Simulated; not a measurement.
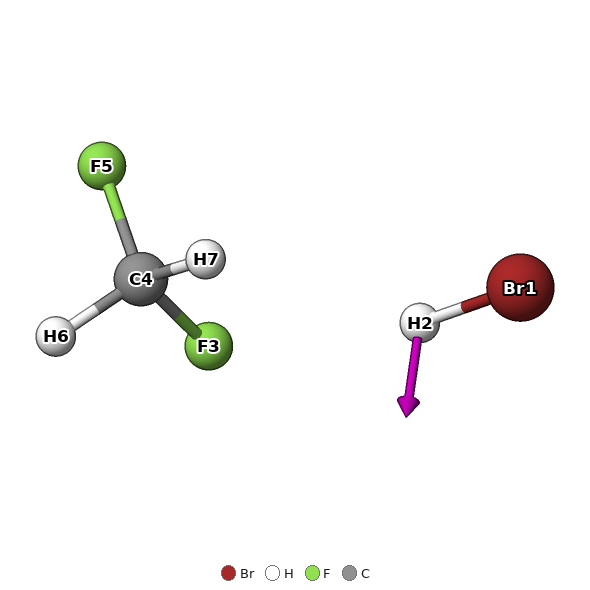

The arrows show one normal mode. Harmonic vibrations computed with RKS PBE0-D4/def2-TZVP at a stationary point of the same level.

Question: Estimate its harmonic wavenumber.

Answer: 188 cm⁻¹; it is mode 4 of 15 counted from the lowest.

Cost: the PBE0-D4/def2-TZVP vibrational analysis behind this (7 atoms in its input) took 85 s on 4 threads of AMD EPYC 7R43. The host was shared with other jobs. The program was a development build.
